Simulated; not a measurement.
# One crystal, many levels of theory: PtSe2/PtSe2 (1T bilayer)

Wanted: a ladder of band gaps for PtSe2/PtSe2 (1T bilayer), from density functionals to G0W0.

Main program and level: unnamed code; density functionals, hybrids and G0W0, plane waves, PAW.

**1. The starting structure**

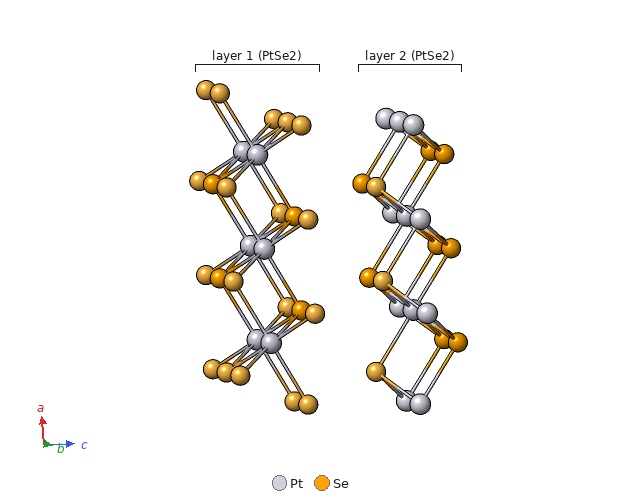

The starting structure, seen from the side, with the c axis across the page (platinum light grey, selenium orange). 2×1×1 cells are drawn. Some periodic images of atoms are drawn too.

The cell holds 6 atoms: 2 Pt and 4 Se. Its edges and angles: a = 3.722 Å, b = 3.722 Å, c = 39.000 Å, α = 90.0°, β = 90.0°, γ = 120.0°. Regions: layer 1 (PtSe2), 3 atoms (1 Pt and 2 Se); layer 2 (PtSe2), 3 atoms (1 Pt and 2 Se). Vacuum lies along c.

Structure file:

```cif
data_structure
_symmetry_space_group_name_H-M 'P 1'
_symmetry_Int_Tables_number 1
_cell_length_a 3.7215
_cell_length_b 3.7215
_cell_length_c 39.0000
_cell_angle_alpha 90.000
_cell_angle_beta 90.000
_cell_angle_gamma 120.000
_cell_volume 467.78
loop_
_atom_site_label
_atom_site_type_symbol
_atom_site_fract_x
_atom_site_fract_y
_atom_site_fract_z
_atom_site_occupancy
Pt1 Pt 0.00000 0.00000 0.43285 1
Se2 Se 0.33333 0.66667 0.46626 1
Se3 Se 0.66667 0.33333 0.39896 1
Pt4 Pt 0.33333 0.66667 0.56717 1
Se5 Se 0.00000 0.00000 0.60104 1
Se6 Se 0.66667 0.33333 0.53355 1
```

The structure was relaxed with PBE-D3(BJ). The runs that relaxed it are not among those shown. Spin-orbit coupling is left out unless a step names it. The default PAW set here is soft_2. Its files were made with PBE. The Coulomb interaction is cut off across the vacuum.

**2. PBE on the 6×6×1 mesh**

Levels along a band path and on the mesh show where this functional puts the band edges.

This step: DFT, PBE, plane waves, PAW.

The input, input.yaml:

```yaml
crystal:
  lattice:
    - [3.7215305215, 0.0, 0.0]
    - [-1.8607652608, 3.2229399726, 0.0]
    - [0.0, 0.0, 39.0]
  atoms:
    - { symbol: Pt, position: [0.0, 0.0, 0.4328472593] }
    - { symbol: Se, position: [0.3333333333, 0.6666666667, 0.4662618763] }
    - { symbol: Se, position: [0.6666666667, 0.3333333333, 0.3989629108] }
    - { symbol: Pt, position: [0.3333333333, 0.6666666667, 0.5671668297] }
    - { symbol: Se, position: [0.0, 0.0, 0.6010370892] }
    - { symbol: Se, position: [0.6666666667, 0.3333333333, 0.5335458039] }
  periodic: [true, true, false]
kpoints:
  mp_grid: { grid: [6, 6, 1] }
  band_path:
    path:
      - [0, 0, 0]
      - [0.5, 0, 0]
      - [0.3333333333333, 0.3333333333333, 0]
      - [0, 0, 0]
    npoints: 10
hamiltonian:
  xc: pbe
scf:
  occupations: { method: fermi_dirac, width: 0.02 }
  n_extra_bands: 6
output:
  eigenvalues: true
  write_density: true
  write_potential: true
  elf: true
  volumetric_format: npy
```

The run is started by

```bash
dft run input.yaml --threads 8 --pin off --max-ram 17510MiB --backend cpu --events-out ev --progress --plain --runs-dir out
```

Numbers of over 12 decimals in the logs are rounded to 6 here.

Output:

```text
scf.n_extra_bands = 6 over 50 filled bands (N_el = 100.0): the run solves 56 bands
Engine: dft, aarch64-unknown-linux-gnu
Pseudopotentials: kind: paw
Pseudopotential: Pt, paw, valence charge 18, recommended cutoff 420 eV (normal), Pt.paw
Pseudopotential: Se, paw, valence charge 16, recommended cutoff 420 eV (normal), Se.paw
Functional definition: PBE
  parameter kappa = 0.804
  parameter beta = 0.066725
  exchange = pbe_x(kappa = kappa, mu = beta*pi^2/3)
  correlation = pbe_c(beta = beta)
Crystal: 6 atoms, lattice volume = 467.777 Å³
Basis set: ecut = 420 eV, 9215 PW (Γ)
Bands: 56, of which v1, the nominal top of the filled ones, is band 50 counted from 1 (49 counted from 0)
Symmetry: 6 space group operations
Space group: P3m1 (ITA 156), of the structure as read, at distance tolerance 7.8e-5 Å
k-points: 7 of 36 (time reversal used)
Non-local potential: Pt, projectors of the file, l = 0: 3, l = 1: 2, l = 2: 2, l = 3: 1
Non-local potential: Se, projectors of the file, l = 0: 2, l = 1: 2, l = 2: 3, l = 3: 1
PAW form: soft (Blöchl's): semilocal exchange-correlation on the pseudo side does not see the compensation charge
PAW one-centre angular grid: Pt, 590 points (default); XC on 64 Gauss nodes
PAW one-centre angular grid: Se, 590 points (default); XC on 64 Gauss nodes
Initial density: superposition of atomic densities (neutral atoms: chi_scale 0, normalization atom), corrected by the library's trained network
Initial wavefunctions: pseudopotential atomic-orbital guess
Functional: x = pbe(κ = 0.804, μ = 0.219515), c = pbe(β = 0.066725)
SCF iter   1: F=—  HF=-46924.644596 eV  |F-HF|=—  |Δ(HF+E_count)|=         —  Δρ=1.60e-3  dr2=2.84e-2  ethr=1.77e-3  ⟨swp⟩=13.4  Hψ=2289  notcnv=0
preconditioner: auto → Resta (q_TF=auto, 2.110 Å⁻¹)  ε∞=3.0  [insulator: Δε(μ)=0.892 eV  Ē_g=8.021 eV  σ=0.020 eV  W_gap=1.00  n_scr=92 (ndim 8)  ℏωp=11.4 eV  f_vac=0.715  D(μ)=0.00/eV (n_scr^D=0)  ε∞_Penn≈3.0  vacuum switching on, ρ_ref=4.7e-3 e/Å³]
SCF iter   2: F=—  HF=-46924.644555 eV  |F-HF|=—  |Δ(HF+E_count)|=   4.08e-5  Δρ=1.25e-3  dr2=8.27e-2  ethr=2.84e-5  ⟨swp⟩=4.1  Hψ=891  notcnv=0  defer=10
SCF iter   3: F=—  HF=-46924.641007 eV  |F-HF|=—  |Δ(HF+E_count)|=   3.55e-3  Δρ=6.57e-4  dr2=1.63e-2  ethr=2.84e-5  ⟨swp⟩=3.7  Hψ=581  notcnv=0  defer=10
SCF iter   4: F=—  HF=-46924.640428 eV  |F-HF|=—  |Δ(HF+E_count)|=   5.78e-4  Δρ=3.72e-4  dr2=8.53e-4  ethr=1.63e-5  ⟨swp⟩=2.1  Hψ=571  notcnv=0  defer=10
SCF iter   5: F=—  HF=-46924.640529 eV  |F-HF|=—  |Δ(HF+E_count)|=   1.01e-4  Δρ=1.37e-4  dr2=2.47e-4  ethr=8.53e-7  ⟨swp⟩=2.9  Hψ=598  notcnv=0  defer=10
SCF iter   6: F=—  HF=-46924.640546 eV  |F-HF|=—  |Δ(HF+E_count)|=   1.68e-5  Δρ=5.64e-5  dr2=3.70e-5  ethr=2.47e-7  ⟨swp⟩=2.9  Hψ=566  notcnv=0  defer=10
SCF iter   7: F=—  HF=-46924.640661 eV  |F-HF|=—  |Δ(HF+E_count)|=   1.15e-4  Δρ=2.90e-5  dr2=4.32e-6  ethr=3.70e-8  ⟨swp⟩=2.7  Hψ=562  notcnv=0  defer=10
SCF iter   8: F=—  HF=-46924.640665 eV  |F-HF|=—  |Δ(HF+E_count)|=   4.51e-6  Δρ=1.25e-5  dr2=1.29e-6  ethr=4.32e-9  ⟨swp⟩=3.0  Hψ=675  notcnv=0  defer=10
SCF iter   9: F=—  HF=-46924.640666 eV  |F-HF|=—  |Δ(HF+E_count)|=   7.46e-7  Δρ=5.40e-6  dr2=1.97e-7  ethr=1.29e-9  ⟨swp⟩=3.0  Hψ=579  notcnv=0  defer=10
SCF iter  10: F=-46924.640666 eV  HF=-46924.640666 eV  |F-HF|=3.67e-8  |Δ(HF+E_count)|=   2.31e-7  Δρ=1.76e-6  dr2=1.36e-8  ethr=1.00e-10  ⟨swp⟩=13.0  Hψ=1189  notcnv=0
SCF 1 converged in 10 iterations: F = -46924.640666 eV  dr2 = 1.36e-8
[...]
NSCF: frozen V_eff on 31 k-points
WARN: The output density's exchange-correlation potential varies sharply where the density is thin. Do not read a vacuum level from v_tot or v_xc, or from such a field of the output density. On a cell that repeats whose density bears no net charge and no dipole along the vacuum's axis use v_es (v_loc + v_h of the components); under efield.dipole_correction with no amplitude use v_es + v_field, which holds any externa [...]
SCF converged after 10 iterations
Free energy (F): -46924.640666 eV
Harris-Foulkes:  -46924.640666 eV  (|F-HF|=3.67e-8)
Internal energy: -46924.640666 eV  (E = F + TS)
E sigma→0 (E₀):  -46924.640666 eV
Fermi energy:    -4.721363 eV
--- Per-component energies (eV) ---
  E_band       = -3699.423987
  E_kinetic    = 1747.617334
  E_local      = -500886.989150  (includes V_loc(G=0)·N_el)
  E_nonlocal   = -1981.435549
  E_hartree    = 249062.945712
  E_xc         = -940.262715
  E_vxc        = -998.246246  (∫ρ·V_xc dr)
  E_paw        = -26555.576918  (= ΣΔE_a)
  E_vpaw       = 293.743049  (= ΣTr[D̂ρ^β])
  E_aug_tail   = -0.001952  (compensation charges beyond the density's cutoff)
  E_ewald      = 232629.062573
  E_smearing   = -0.000000  (= −TS)
  E_closure    = -0.000000  (closes the sum)
  Σ components = -46924.640666   (vs F -46924.640666, Δ=0.00e0)
--- Band table (eV; the first three rows and the last of 7) ---
  k-point 0: bands = [... 46 lower, -5.8947, -5.6521, -5.6521, -5.2807, -2.9323, -2.9323, -2.6342, -2.6342, ... 2 higher]
  k-point 1: bands = [... 46 lower, -5.9731, -5.8557, -5.6989, -5.1622, -4.0495, -3.7266, -3.2893, -2.8974, ... 2 higher]
  k-point 2: bands = [... 46 lower, -6.7248, -6.4762, -6.4541, -6.0537, -4.1697, -3.4042, -3.3954, -2.8880, ... 2 higher]
  k-point 6: bands = [... 46 lower, -6.9152, -6.7134, -6.5378, -6.5266, -4.3020, -3.9970, -3.8878, -3.3527, ... 2 higher]
```

Wall time 7.3 s (8 threads of Arm Neoverse V2, shared host); peak memory 1.6 GiB.

The column dr2 measures how far the density is from self-consistency, as an energy; F and HF (Harris–Foulkes) agree once it is small.

This step gave:

| Item | Value |
| --- | --- |
| filled bands | 50 |
| gap | 0.4415 eV |
| valence top at | k = (0.067, 0.067, 0.000) |
| conduction bottom at | k = (0.250, 0.000, 0.000) |
| least direct gap | 1.077 eV |
| cell height | 39.00 Å |
| thickness between outer atoms | 7.881 Å |
| ionisation potential (top face) | 4.901 eV |
| electron affinity (top face) | 4.460 eV |

Over mesh and path the gap is 0.441 eV, from k = (0.067, 0.067, 0.000) to k = (0.250, 0.000, 0.000). The least direct gap found is 1.077 eV, at k = (0.200, 0.000, 0.000). On the 6×6×1 mesh alone the same run gives 0.860 eV, so that mesh misses an edge of PBE: 0.860 − 0.441 = +0.419 eV. The program's warnings for this run: xc potential rough in thin density.

**3. PBE+SOC on the 6×6×1 mesh**

This run has two-component orbitals with spin-orbit coupling.

This step: DFT, PBE with spin-orbit coupling, plane waves, PAW.

input.yaml, the sections that differ from step 2:

```yaml
kpoints:
  mp_grid: { grid: [6, 6, 1] }
  band_path:
    path:
      - [0.0, 0.0, 0.0]
      - [0.5, 0.0, 0.0]
      - [0.3333333333, 0.3333333333, 0.0]
      - [0.0666666667, 0.0666666667, 0.0]
      - [0.25, 0.0, 0.0]
      - [0.2, 0.0, 0.0]
    npoints: 1
scf:
  occupations: { method: fermi_dirac, width: 0.02 }
  n_extra_bands: 12
magnetization:
  noncollinear: true
  spin_orbit: true
output:
  eigenvalues: true
# crystal, hamiltonian: as in step 2
```

Output:

```text
[...]
non-collinear run that drives no moment, with spin-orbit: no starting moment large enough to seed its density (crystal.atoms[].spin), no starting occupations that ask for one, no magnetisation constraint and no magnetic field, so the semilocal B_xc is pinned to zero
Crystal: 6 atoms, lattice volume = 467.777 Å³
Basis set: ecut = 420 eV, 9215 PW (Γ)
Bands: 112, of which v1, the nominal top of the filled ones, is band 100 counted from 1 (99 counted from 0)
Symmetry: 6 space group operations + 6 with time reversal
[...]
k-points: 7 of 36 (time reversal used)
Projection manifold: j_resolved (fully-relativistic pseudo-atomic orbitals)
[...]
SCF iter   1: F=—  HF=-46996.119788 eV  |F-HF|=—  |Δ(HF+E_count)|=         —  Δρ=4.27e-2  dr2=9.11e0  dr2_m=0.00e0 (ungated)  ethr=3.10e-3  |M|=0.00e0 ∫|m|=0.00e0 μB  |m|>n=0.0e0 m-floor=0.0e0 τ_xc=0.0e0  β_m=0.30  ⟨swp⟩=15.1  Hψ=5166  notcnv=0
[...]
site 1: m = (+0.0000, +0.0000, +0.0000) μB, |m| = 0.0000 μB  (R = 1.04 Å)
  site 2: m = (+0.0000, +0.0000, +0.0000) μB, |m| = 0.0000 μB  (R = 1.04 Å)
  site 3: m = (+0.0000, +0.0000, +0.0000) μB, |m| = 0.0000 μB  (R = 1.04 Å)
  site 4: m = (+0.0000, +0.0000, +0.0000) μB, |m| = 0.0000 μB  (R = 1.04 Å)
  site 5: m = (+0.0000, +0.0000, +0.0000) μB, |m| = 0.0000 μB  (R = 1.04 Å)
Free energy (F): -46994.513052 eV
[...]
Internal energy: -46994.513052 eV  (E = F + TS)
E sigma→0 (E₀):  -46994.513052 eV
Fermi energy:    -4.691514 eV
[...]
--- Band table (eV; the first three rows and the last of 7) ---
  k-point 0: bands = [... 96 lower, -5.4469, -5.4469, -5.2144, -5.2144, -2.9585, -2.9585, -2.9103, -2.9103, ... 8 higher]
  k-point 1: bands = [... 96 lower, -5.6343, -5.6214, -5.1196, -5.1024, -4.0630, -4.0228, -3.7465, -3.7154, ... 8 higher]
  k-point 2: bands = [... 96 lower, -6.3304, -6.2943, -5.9608, -5.9468, -4.1507, -4.1413, -3.4342, -3.4106, ... 8 higher]
  k-point 6: bands = [... 96 lower, -6.6051, -6.4724, -6.4489, -6.4301, -4.3077, -4.2571, -4.0097, -3.9818, ... 8 higher]
[key lines of the parts left out:]
SCF converged after 13 iterations
Magnetization: |M| = 0.0000 μB,  M = (+0.0000, +0.0000, +0.0000) μB
```

The job ended after 36 s (8 threads; peak memory 4.9 GiB; 4.6 min of CPU time).

Numbers from this step:

- gap: 0.3937 eV
- valence top at: k = (0.067, 0.067, 0.000)
- conduction bottom at: k = (0.250, 0.000, 0.000)
- least direct gap: 0.9908 eV
- cell height: 39.00 Å
- thickness between outer atoms: 7.881 Å
- ionisation potential (top face): 4.832 eV
- electron affinity (top face): 4.438 eV

Over mesh and listed points the gap is 0.394 eV, from k = (0.067, 0.067, 0.000) to k = (0.250, 0.000, 0.000). The least direct gap found is 0.991 eV, at k = (0.200, 0.000, 0.000). On the 6×6×1 mesh alone the same run gives 0.795 eV, so that mesh misses an edge of PBE+SOC: 0.795 − 0.394 = +0.401 eV. PBE+SOC against PBE: 0.394 − 0.441 = −0.047 eV, with the same mesh, set of files (read in its fully relativistic form for the spin-orbit run) and cutoff, and both edges at the same k points. The spin-orbit run sees mesh and listed points alone, so its gap is an upper bound: the coupling can move an edge off these points, the more so as this crystal has no centre of inversion, and the change over the zone, its sign included where it is small, is not known.

**4. HSE06 on the 6×6×1 mesh**

HSE06 mixes in a quarter of exact exchange at short range.

This step: DFT, HSE06, plane waves, PAW.

Changes to input.yaml since step 3:

```diff
@@ -25,10 +25,11 @@
 hamiltonian:
-  xc: pbe
+  xc: hse06
 scf:
-  occupations: { method: fermi_dirac, width: 0.02 }
-  n_extra_bands: 12
-magnetization:
-  noncollinear: true
-  spin_orbit: true
+  occupations: { method: fixed }
+  n_extra_bands: 6
 output:
   eigenvalues: true
+  write_density: true
+  write_potential: true
+  elf: true
+  volumetric_format: npy
```

Output:

```text
[...]
davidson cushion auto → on  (no smearing: the cushion is to keep the highest requested band from converging to the state above it; pin scf.eigensolver.cushion to override)
Crystal: 6 atoms, lattice volume = 467.777 Å³
Basis set: ecut = 420 eV, 9215 PW (Γ)
Bands: 56, of which v1, the nominal top of the filled ones, is band 50 counted from 1 (49 counted from 0)
Symmetry: 6 space group operations
[...]
k-points: 7 of 36 (time reversal used)
[...]
k-point 0: bands = [... 46 lower, -6.3704, -6.0984, -6.0984, -5.6147, -2.7800, -2.7800, -2.4354, -2.4354, ... 2 higher]
  k-point 1: bands = [... 46 lower, -6.5519, -6.4387, -6.2384, -5.5851, -3.9782, -3.6211, -3.1314, -2.6866, ... 2 higher]
  k-point 2: bands = [... 46 lower, -7.4670, -7.1449, -7.0994, -6.6653, -4.0653, -3.2328, -3.2292, -2.6530, ... 2 higher]
  k-point 6: bands = [... 46 lower, -7.9140, -7.6681, -7.4208, -7.4019, -4.1817, -3.8551, -3.7108, -3.1361, ... 2 higher]
  the weakly bound empty levels are not read free of the cell's end (exact_exchange)
[key lines of the parts left out:]
Free energy (F): -46935.111878 eV
Fermi energy:    -5.585140 eV
```

The job ended after 2.5 min (8 threads; peak memory 8.2 GiB; 18 min of CPU time).

This step gave:

```
gap                             : 0.9128 eV
valence top at                  : k = (0.067, 0.067, 0.000)
conduction bottom at            : k = (0.250, 0.000, 0.000)
least direct gap                : 1.593 eV
ionisation potential (top face) : 5.281 eV
electron affinity (top face)    : 4.368 eV
exact-exchange fraction         : 0.25
```

Over mesh and listed points the gap is 0.913 eV, from k = (0.067, 0.067, 0.000) to k = (0.250, 0.000, 0.000). The least direct gap found is 1.593 eV, at k = (0.200, 0.000, 0.000). On the 6×6×1 mesh alone the same run gives 1.403 eV, so that mesh misses an edge of HSE06: 1.403 − 0.913 = +0.490 eV. HSE06 against PBE: 0.913 − 0.441 = +0.472 eV, with the same mesh, files and cutoff, and both edges at the same k points. The program's warnings for this run: xc potential rough in thin density.

(Part 1 of 2 ends here.)

[Paths, hosts, dates, memory and timing lines, banners, echoed tables and standing remarks are left out of the program output.]

[Logs are printed without paths, hosts, clocks, repeated set-up lines and the standing remarks that a program may print on its own settings, such as how far it seeks lower states.]

[Runs of the session that timed out or met a known fault of the program may be left out.]

[Cells called generated may have been cut or substituted from an entry of the Crystallography Open Database or the Materials Project.]

[Hosts, paths, dates, database ids (printed as entryN), source tags and the programs' standing remarks are cut or masked in the printed files.]
